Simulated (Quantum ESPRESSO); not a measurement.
# Band-structure run of Hf2Pd2Se2Br2O3 (part 1 of 2)

System: Hf2Pd2Se2Br2O3 (Cm, 11 atoms in the cell).
Method: Kohn-Sham DFT of a periodic cell, PBE, unnamed-code NC SR PBE (Quantum ESPRESSO 7.5).

The structure was built on a prototype by a generator; it need not be a known phase. The run did not end well.

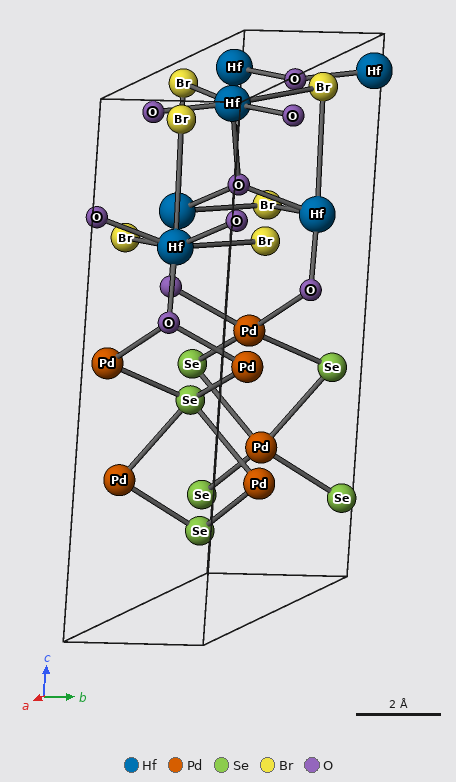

Fig. 1: The structure (ball-and-stick view of the cell 2 times as large as that of the calculation, set on its symmetry axes, seen slightly off an axis). An atom can appear more than once, as a periodic image.

**Input**
```
&CONTROL
  calculation = 'scf'
  prefix = 'pwscf'
  outdir = './tmp'
  pseudo_dir = './pseudo'
  tprnfor = .true.
  tstress = .true.
  disk_io = 'low'
/
&SYSTEM
  ibrav = 0
  celldm(1) = 8
  nat = 11
  ntyp = 5
  ecutwfc = 91
  nbnd = 96
  occupations = 'smearing'
  smearing = 'fd'
  degauss = 0.00367493
/
&ELECTRONS
  conv_thr = 2.2d-09
  electron_maxstep = 120
  mixing_beta = 0.5
/
ATOMIC_SPECIES
Hf   178.4900 Hf.upf
Pd   106.4200 Pd.upf
Se    78.9710 Se.upf
Br    79.9040 Br.upf
O     15.9990 O.upf
CELL_PARAMETERS alat
  1.7920887000817  -0.4038604565667  -0.2777330485362
  1.7920887000817   0.4038604565667  -0.2777330485362
 -0.4782093687825   0.0000000000000   3.0829818752324
ATOMIC_POSITIONS crystal
Hf     0.9451400000    0.9451400000    0.0614400000
Hf     0.6062800000    0.6062800000    0.2830900000
Pd     0.1792000000    0.1792000000    0.5096400000
Pd     0.3228600000    0.3228600000    0.7430700000
Se     0.9223200000    0.9223200000    0.8456600000
Se     0.7899100000    0.7899100000    0.5880000000
Br     0.5864500000    0.5864500000    0.0452000000
Br     0.2460400000    0.2460400000    0.2865100000
O      0.5970100000    0.5970100000    0.4212700000
O      0.3855400000    0.3855400000    0.0730200000
O      0.0309400000    0.0309400000    0.2216900000
K_POINTS automatic
5 5 1 0 0 0
```

**File bands.in**
```
&CONTROL
  calculation = 'bands'
  prefix = 'pwscf'
  outdir = './tmp'
  pseudo_dir = './pseudo'
  disk_io = 'low'
  verbosity = 'high'
/
&SYSTEM
  ibrav = 0
  celldm(1) = 8
  nat = 11
  ntyp = 5
  ecutwfc = 91
  nbnd = 96
  occupations = 'smearing'
  smearing = 'fd'
  degauss = 0.00367493
/
&ELECTRONS
  conv_thr = 1d-08
  electron_maxstep = 120
  mixing_beta = 0.5
  diago_full_acc = .true.
  startingwfc = 'random'
/
ATOMIC_SPECIES
Hf   178.4900 Hf.upf
Pd   106.4200 Pd.upf
Se    78.9710 Se.upf
Br    79.9040 Br.upf
O     15.9990 O.upf
CELL_PARAMETERS alat
  1.7920887000817  -0.4038604565667  -0.2777330485362
  1.7920887000817   0.4038604565667  -0.2777330485362
 -0.4782093687825   0.0000000000000   3.0829818752324
ATOMIC_POSITIONS crystal
Hf     0.9451400000    0.9451400000    0.0614400000
Hf     0.6062800000    0.6062800000    0.2830900000
Pd     0.1792000000    0.1792000000    0.5096400000
Pd     0.3228600000    0.3228600000    0.7430700000
Se     0.9223200000    0.9223200000    0.8456600000
Se     0.7899100000    0.7899100000    0.5880000000
Br     0.5864500000    0.5864500000    0.0452000000
Br     0.2460400000    0.2460400000    0.2865100000
O      0.5970100000    0.5970100000    0.4212700000
O      0.3855400000    0.3855400000    0.0730200000
O      0.0309400000    0.0309400000    0.2216900000
K_POINTS crystal
60
 0.0000000000  0.0000000000  0.0000000000 1
 0.1250000000  0.1250000000 -0.2500000000 1
 0.2500000000  0.2500000000 -0.5000000000 1
 0.3750000000  0.3750000000 -0.7500000000 1
 0.5000000000  0.5000000000 -1.0000000000 1
 0.3682145576  0.3682145576 -1.1708748028 1
 0.4341072788  0.4341072788 -0.8354374014 1
 0.5000000000  0.5000000000 -0.5000000000 1
 0.5344507128  0.4655492872 -0.5000000000 1
 0.5689014256  0.4310985744 -0.5000000000 1
 0.6033521384  0.3966478616 -0.5000000000 1
 0.6378028511  0.3621971489 -0.5000000000 1
 0.6722535639  0.3277464361 -0.5000000000 1
 0.7067042767  0.2932957233 -0.5000000000 1
 0.7411549895  0.2588450105 -0.5000000000 1
 0.2588450105 -0.2588450105  0.5000000000 1
 0.2218671519 -0.2218671519  0.5000000000 1
 0.1848892932 -0.1848892932  0.5000000000 1
 0.1479114346 -0.1479114346  0.5000000000 1
 0.1109335759 -0.1109335759  0.5000000000 1
 0.0739557173 -0.0739557173  0.5000000000 1
 0.0369778586 -0.0369778586  0.5000000000 1
 0.0000000000  0.0000000000  0.5000000000 1
 0.1579463606  0.1579463606  0.4177187007 1
 0.3158927212  0.3158927212  0.3354374014 1
 0.4738390818  0.4738390818  0.2531561021 1
 0.6317854424  0.6317854424  0.1708748028 1
 0.5000000000  0.5000000000 -1.0000000000 1
 0.5379186236  0.4620813764 -1.0000000000 1
 0.5758372473  0.4241627527 -1.0000000000 1
 0.6137558709  0.3862441291 -1.0000000000 1
 0.6516744946  0.3483255054 -1.0000000000 1
 0.6895931182  0.3104068818 -1.0000000000 1
 0.7275117419  0.2724882581 -1.0000000000 1
 0.2724882581 -0.2724882581  0.0000000000 1
 0.2384272258 -0.2384272258  0.0000000000 1
 0.2043661936 -0.2043661936  0.0000000000 1
 0.1703051613 -0.1703051613  0.0000000000 1
 0.1362441291 -0.1362441291  0.0000000000 1
 0.1021830968 -0.1021830968  0.0000000000 1
 0.0681220645 -0.0681220645  0.0000000000 1
 0.0340610323 -0.0340610323  0.0000000000 1
 0.0000000000  0.0000000000  0.0000000000 1
 0.0625000000  0.0000000000 -0.0625000000 1
 0.1250000000  0.0000000000 -0.1250000000 1
 0.1875000000  0.0000000000 -0.1875000000 1
 0.2500000000  0.0000000000 -0.2500000000 1
 0.3125000000  0.0000000000 -0.3125000000 1
 0.3750000000  0.0000000000 -0.3750000000 1
 0.4375000000  0.0000000000 -0.4375000000 1
 0.5000000000  0.0000000000 -0.5000000000 1
 0.5000000000  0.0000000000  0.0000000000 1
 0.4375000000  0.0000000000  0.0000000000 1
 0.3750000000  0.0000000000  0.0000000000 1
 0.3125000000  0.0000000000  0.0000000000 1
 0.2500000000  0.0000000000  0.0000000000 1
 0.1875000000  0.0000000000  0.0000000000 1
 0.1250000000  0.0000000000  0.0000000000 1
 0.0625000000  0.0000000000  0.0000000000 1
 0.0000000000  0.0000000000  0.0000000000 1
```

Hardware: 4 threads of Intel Xeon (Granite Rapids), 128 GiB of memory available, shared host.

Launch command:
```bash
OMP_NUM_THREADS=1 mpirun -n 4 pw.x -in pw.in > pw.out
OMP_NUM_THREADS=1 mpirun -n 4 pw.x -nk 4 -in bands.in > bands.out
```

**The program's output**
```
This program is part of the open-source Quantum ESPRESSO suite
     for quantum simulation of materials; please cite
         "P. Giannozzi et al., J. Phys.:Condens. Matter 21 395502 (2009);
         "P. Giannozzi et al., J. Phys.:Condens. Matter 29 465901 (2017);
         "P. Giannozzi et al., J. Chem. Phys. 152 154105 (2020);
          URL
     in publications or presentations arising from this work. More details at

     Message from routine setup:
     using ibrav=0 with symmetry is DISCOURAGED, use correct ibrav instead

     Subspace diagonalization in iterative solution of the eigenvalue problem:
     a serial algorithm will be used

     --------------------
     sticks:   dense  smooth     PW     G-vecs:    dense   smooth      PW
     Min         677     677    199                65367    65367   10348
     Max         678     678    200                65372    65372   10354
     Sum        2711    2711    797               261481   261481   41403

     Using Slab Decomposition

     bravais-lattice index     =            0
     lattice parameter (alat)  =       8.0000  a.u.
     unit-cell volume          =    2229.9455 (a.u.)^3
     number of atoms/cell      =           11
     number of atomic types    =            5
     number of electrons       =       152.00
     number of Kohn-Sham states=           96
     kinetic-energy cutoff     =      91.0000  Ry
     charge density cutoff     =     364.0000  Ry
     scf convergence threshold =      2.2E-09
     mixing beta               =       0.5000
     number of iterations used =            8  plain     mixing
     Exchange-correlation= PBE
                           (   1   4   3   4   0   0   0)

     celldm(1)=   8.000000  celldm(2)=   0.000000  celldm(3)=   0.000000
     celldm(4)=   0.000000  celldm(5)=   0.000000  celldm(6)=   0.000000

     crystal axes: (cart. coord. in units of alat)
               a(1) = (   1.792089  -0.403860  -0.277733 )
               a(2) = (   1.792089   0.403860  -0.277733 )
               a(3) = (  -0.478209   0.000000   3.082982 )

     reciprocal axes: (cart. coord. in units 2 pi/alat)
               b(1) = (  0.285876 -1.238051  0.044343 )
               b(2) = (  0.285876  1.238051  0.044343 )
               b(3) = (  0.051507 -0.000000  0.332351 )

     PseudoPot. # 1 for Hf read from file:
     Hf.upf
     Pseudo is Norm-conserving + core correction, Zval = 26.0
    unnamed make-channels, of a published file: Generated using ONCVPSP code by D. R.
     Using radial grid of 1656 points,  8 beta functions with:
                l(1) =   0
                l(2) =   0
                l(3) =   1
                l(4) =   1
                l(5) =   2
                l(6) =   2
                l(7) =   3
                l(8) =   3

     PseudoPot. # 2 for Pd read from file:
     Pd.upf
     Pseudo is Norm-conserving + core correction, Zval = 18.0
    unnamed make-channels, of a published file: Generated using ONCVPSP code by D. R.
     Using radial grid of 1252 points,  7 beta functions with:
                l(1) =   0
                l(2) =   0
                l(3) =   1
                l(4) =   1
                l(5) =   2
                l(6) =   2
                l(7) =   3

     PseudoPot. # 3 for Se read from file:
     Se.upf
     Pseudo is Norm-conserving + core correction, Zval = 16.0
    unnamed make-channels, of a published file: Generated using ONCVPSP code by D. R.
     Using radial grid of 1214 points,  6 beta functions with:
                l(1) =   0
                l(2) =   0
                l(3) =   1
                l(4) =   1
                l(5) =   2
                l(6) =   2

     PseudoPot. # 4 for Br read from file:
     Br.upf
     Pseudo is Norm-conserving + core correction, Zval =  7.0
    unnamed make-channels, of a published file: Generated using ONCVPSP code by D. R.
     Using radial grid of 1098 points,  6 beta functions with:
                l(1) =   0
                l(2) =   0
                l(3) =   1
                l(4) =   1
                l(5) =   2
                l(6) =   2

     PseudoPot. # 5 for O  read from file:
     O.upf
     Pseudo is Norm-conserving + core correction, Zval =  6.0
    unnamed make-channels, of a published file: Generated using ONCVPSP code by D. R.
     Using radial grid of  936 points,  5 beta functions with:
                l(1) =   0
                l(2) =   0
                l(3) =   1
                l(4) =   1
                l(5) =   2

     atomic species   valence    mass     pseudopotential
     Hf               26.00   178.49000     Hf( 1.00)
     Pd               18.00   106.42000     Pd( 1.00)
     Se               16.00    78.97100     Se( 1.00)
     Br                7.00    79.90400     Br( 1.00)
     O                 6.00    15.99900     O ( 1.00)

      2 Sym. Ops. (no inversion) found

   Cartesian axes

     site n.     atom                  positions (alat units)
         1        Hf     tau(   1) = (   3.3581682   0.0000000  -0.3355748  )
         2        Hf     tau(   2) = (   2.0376388   0.0000000   0.5359934  )
         3        Pd     tau(   3) = (   0.3985700   0.0000000   1.4716714  )
         4        Pd     tau(   4) = (   0.8018445  -0.0000000   2.1115336  )
         5        Se     tau(   5) = (   2.9013560  -0.0000000   2.0948370  )
         6        Se     tau(   6) = (   2.5499905  -0.0000000   1.3740251  )
         7        Br     tau(   7) = (   2.0803258  -0.0000000  -0.1864023  )
         8        Br     tau(   8) = (   0.7448392  -0.0000000   0.7466383  )
         9        O      tau(   9) = (   1.9383345  -0.0000000   0.9671490  )
        10        O      tau(  10) = (   1.3469249   0.0000000   0.0109649  )
        11        O      tau(  11) = (   0.0048802   0.0000000   0.6662801  )

     number of k points=     9  Fermi-Dirac smearing, width (Ry)=  0.0037
                       cart. coord. in units 2pi/alat
        k(    1) = (   0.0000000   0.0000000   0.0000000), wk =   0.0800000
        k(    2) = (   0.0571752   0.2476103   0.0088686), wk =   0.3200000
        k(    3) = (   0.1143505   0.4952206   0.0177372), wk =   0.3200000
        k(    4) = (   0.1143505  -0.0000000   0.0177372), wk =   0.1600000
        k(    5) = (   0.1715257   0.2476103   0.0266058), wk =   0.3200000
        k(    6) = (  -0.0571752  -0.7428308  -0.0088686), wk =   0.3200000
        k(    7) = (   0.0000000  -0.4952206   0.0000000), wk =   0.1600000
        k(    8) = (   0.2287010  -0.0000000   0.0354744), wk =   0.1600000
        k(    9) = (   0.0000000  -0.9904411  -0.0000000), wk =   0.1600000

     Dense  grid:   261481 G-vectors     FFT dimensions: (  96,  96, 160)

     Check: negative core charge=   -0.005680

     Initial potential from superposition of free atoms

     starting charge     151.9958, renormalised to     152.0000
     Starting wfcs are   90 randomized atomic wfcs +    6 random wfcs

     Self-consistent Calculation

     iteration #  1     ecut=    91.00 Ry     beta= 0.50
     Davidson diagonalization with overlap
     ethr =  1.00E-02,  avg # of iterations =  6.6

     total energy              =   -2269.78476950 Ry
     estimated scf accuracy    <       5.12950901 Ry

     iteration #  2     ecut=    91.00 Ry     beta= 0.50
     Davidson diagonalization with overlap
     ethr =  3.37E-03,  avg # of iterations =  3.1

     total energy              =   -2268.10890908 Ry
     estimated scf accuracy    <      28.26074955 Ry

     iteration #  3     ecut=    91.00 Ry     beta= 0.50
     Davidson diagonalization with overlap
     ethr =  3.37E-03,  avg # of iterations =  3.9

     total energy              =   -2270.96559409 Ry
     estimated scf accuracy    <      14.90523923 Ry

     iteration #  4     ecut=    91.00 Ry     beta= 0.50
     Davidson diagonalization with overlap
     ethr =  3.37E-03,  avg # of iterations =  1.9

     total energy              =   -2272.38303444 Ry
     estimated scf accuracy    <       0.61929352 Ry

     iteration #  5     ecut=    91.00 Ry     beta= 0.50
     Davidson diagonalization with overlap
     ethr =  4.07E-04,  avg # of iterations =  2.2

     total energy              =   -2272.38063481 Ry
     estimated scf accuracy    <       0.17757880 Ry

     iteration #  6     ecut=    91.00 Ry     beta= 0.50
     Davidson diagonalization with overlap
     ethr =  1.17E-04,  avg # of iterations =  5.2

     total energy              =   -2272.36214563 Ry
     estimated scf accuracy    <       0.16915049 Ry

     iteration #  7     ecut=    91.00 Ry     beta= 0.50
     Davidson diagonalization with overlap
     ethr =  1.11E-04,  avg # of iterations =  2.0

     total energy              =   -2272.37238175 Ry
     estimated scf accuracy    <       0.03553899 Ry

     iteration #  8     ecut=    91.00 Ry     beta= 0.50
     Davidson diagonalization with overlap
     c_bands:  1 eigenvalues not converged
     ethr =  2.34E-05,  avg # of iterations =  8.6

     total energy              =   -2272.37572330 Ry
     estimated scf accuracy    <       0.00475449 Ry

     iteration #  9     ecut=    91.00 Ry     beta= 0.50
     Davidson diagonalization with overlap
     ethr =  3.13E-06,  avg # of iterations =  5.6

     total energy              =   -2272.37644087 Ry
     estimated scf accuracy    <       0.00069928 Ry

     iteration # 10     ecut=    91.00 Ry     beta= 0.50
     Davidson diagonalization with overlap
     ethr =  4.60E-07,  avg # of iterations =  2.0

     total energy              =   -2272.37652300 Ry
     estimated scf accuracy    <       0.00010711 Ry
```

Time and hardware: the PBE band structure behind this (11 atoms in its input) was stopped at its time limit after 46 min of wall time on 4 MPI ranks of Intel Xeon 6975P-C (Granite Rapids). The machine was shared, so the time is rough.
